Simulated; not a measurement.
## How basis sets differ on CH6AlGe (SMILES [CH3][Al][GeH3])

CH6AlGe: 9 atoms, total charge 0, spin state doublet. As SMILES, `[CH3][Al][GeH3]`. The coordinates come from a PBE0-D4/def2-TZVP relaxation.

```xyz
9

C    -0.8756    1.3321   -1.1100
Al    0.8819    0.5438   -0.7133
Ge    0.9488   -1.2692    1.0234
H    -1.5652    0.5448   -1.4360
H    -0.8517    2.1072   -1.8780
H    -1.2957    1.7668   -0.1954
H     2.3603   -1.8376    1.2676
H     0.0525   -2.4674    0.6326
H     0.4331   -0.7670    2.3922
```

Quantity: the dipole moment, in D. The values are calculated.

```csv
level,kind,program,value (D),CPU time
UHF/STO-3G,Hartree–Fock,unnamed code,2.84,2.3 s
UHF/3-21G,Hartree–Fock,unnamed code,1.63,3.6 s
UHF/def2-SVP,Hartree–Fock,unnamed code,1.44,8.9 s
UHF/def2-SVPD,Hartree–Fock,unnamed code,1.30,17 s
```

All-electron rows without a relativistic Hamiltonian named are non-relativistic. The values span 1.30 to 2.84 D. Sets without polarisation functions give poor dipoles. CPU times are rough (shared hosts): they show what a rung costs within a factor of a few.

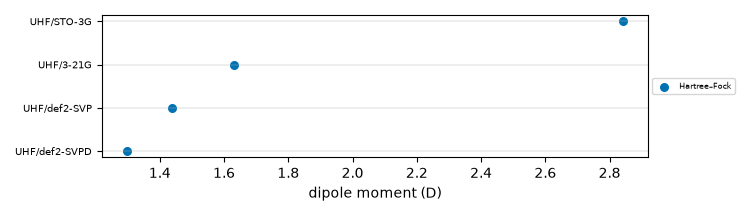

The values of the table, level by level.

Hardware used for the timed runs behind this: one thread of Intel Xeon Platinum 8488C (Sapphire Rapids). The machines were shared, and the program was a development build.
